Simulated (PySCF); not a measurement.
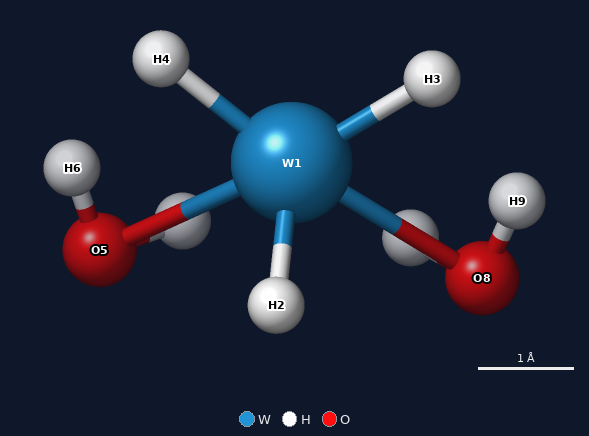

The input geometry (ball-and-stick view, seen at a tilt; atoms are numbered from 1 in the order of the input). Sticks mark near contacts.

**Single-point calculation of WH7O2 (charge −1)**

The run: single-point calculation of WH7O2, charge −1, multiplicity 3. Method and program: UKS PBE, W def2-SVP with ECP60, H def2-SVP, O def2-SVP; non-relativistic Hamiltonian with a scalar-relativistic core potential; density fitting (PySCF 2.14.0).

It belongs to a series of runs on one base structure; here: finer grid at the relaxed geometry.

**The program's output**
```
init E= -221.389038487926
  HOMO = 0.056950014642  LUMO = 0.102967749993  gap/eV = 1.25221
cycle= 1 E= -221.389038545927  delta_E= -5.8e-08  |g|= 0.000425  |ddm|= 0.00203
  HOMO = 0.0569723077167  LUMO = 0.103079990252  gap/eV = 1.25465
cycle= 2 E= -221.389037565974  delta_E= 9.8e-07  |g|= 0.00131  |ddm|= 0.00286
  HOMO = 0.0569329911861  LUMO = 0.102967973219  gap/eV = 1.25268
cycle= 3 E= -221.389038607897  delta_E= -1.04e-06  |g|= 0.000319  |ddm|= 0.00235
  HOMO = 0.0569506840444  LUMO = 0.102995013076  gap/eV = 1.25293
cycle= 4 E= -221.389038658525  delta_E= -5.06e-08  |g|= 5.06e-05  |ddm|= 0.000456
  HOMO = 0.056949572699  LUMO = 0.102991069714  gap/eV = 1.25285
cycle= 5 E= -221.389038660389  delta_E= -1.86e-09  |g|= 1.45e-05  |ddm|= 0.000101
  HOMO = 0.0569482382381  LUMO = 0.102990431964  gap/eV = 1.25287
cycle= 6 E= -221.389038660528  delta_E= -1.39e-10  |g|= 4.55e-06  |ddm|= 3.41e-05
  HOMO = 0.0569482866934  LUMO = 0.102990416897  gap/eV = 1.25287
Extra cycle  E= -221.389038660556  delta_E= -2.79e-11  |g|= 7.06e-06  |ddm|= 3.26e-05
converged SCF energy = -221.389038660556  <S^2> = 2.0943178  2S+1 = 3.062233
```

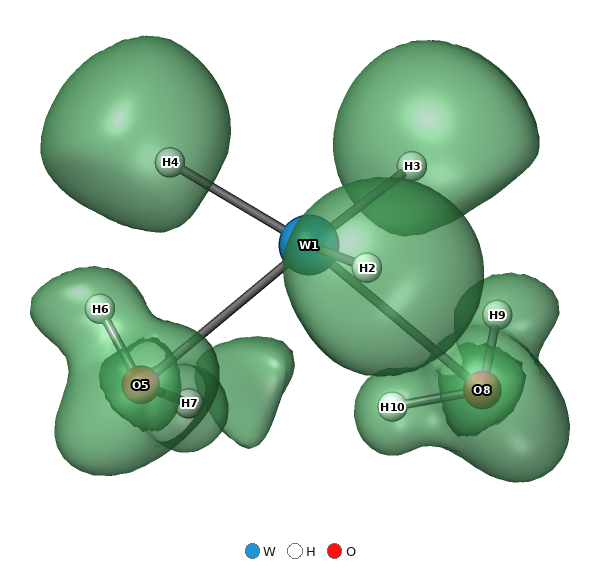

Isosurface of the electron localisation function at 0.75 (green), seen at a tilt. Only the valence region is drawn (cores and ρ < 0.01 e/Å³ removed).

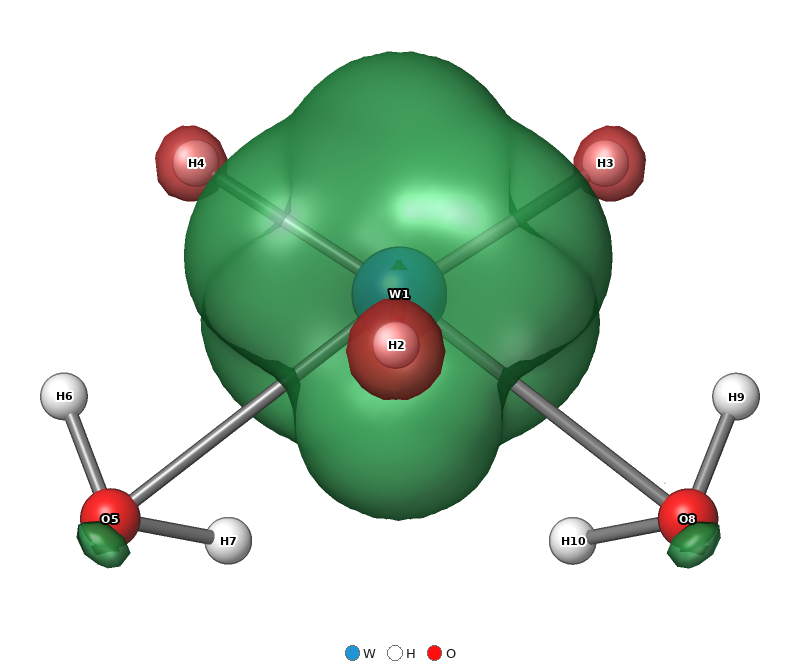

Isosurfaces of the spin density at +0.04 (green) and −0.04 e/Å³ (red), seen face on. The unpaired spin (2 electrons) lies mostly on W1 (about 1.9), in electrons by Hirshfeld's partition.

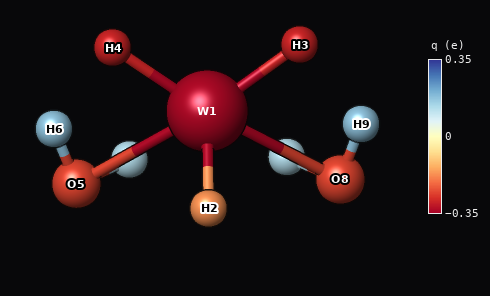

Mulliken charges, as the colour of each atom (ball-and-stick view, seen at a tilt; atoms are numbered from 1 in the order of the input; Mulliken charges depend strongly on the basis). By element: W −0.34, H −0.29 to +0.17 and O −0.25 e.

The run was set up as follows.

**The input**
```python
mol = gto.M(atom='''
W      0.06606     0.06606     0.04244
H     -0.36013    -0.36013     1.66614
H      1.77700    -0.25051    -0.32415
H     -0.25051     1.77700    -0.32415
O     -2.46695     0.39406    -0.15556
H     -2.06405     1.26463    -0.38786
H     -1.93180    -0.22590    -0.79520
O      0.39406    -2.46695    -0.15556
H      1.26463    -2.06405    -0.38786
H     -0.22590    -1.93180    -0.79520''',
    basis={'W': 'def2-SVP', 'H': 'def2-SVP', 'O': 'def2-SVP'},
    ecp={'W': 'def2-SVP'},
    charge=-1, spin=2)
mf = dft.UKS(mol, xc='PBE')
mf.grids.atom_grid = (75, 302)  # f atoms: at least (60, 302), unpruned
mf = mf.density_fit()  # W def2-universal-JKFIT, H def2-universal-JKFIT, O def2-universal-JKFIT
mf.conv_tol = 1e-09; mf.max_cycle = 55
mf.kernel(dm0)
```

The script is an equivalent of the set-up of the self-consistent field. The run itself was carried out by a driver, which started from the orbitals of the step before it where there was one and computed the further properties.

Command:
```bash
OMP_NUM_THREADS=2 python <driver script>
```

**Results in brief**

- outcome: converged
- total energy: −221.389039 hartree
- ⟨S²⟩: 2.094
- largest force (length of the vector): 0.009 eV/Å
- hardware: 2 threads of Arm Neoverse V2, 24 GiB of memory available, shared host
- wall time: 29 s (CPU time 58 s)
- peak memory: 1.6 GiB

**Remarks**

The highest filled orbital lies above zero: either the extra electron isn't bound at this level, or the self-interaction error of the functional lifts the level.
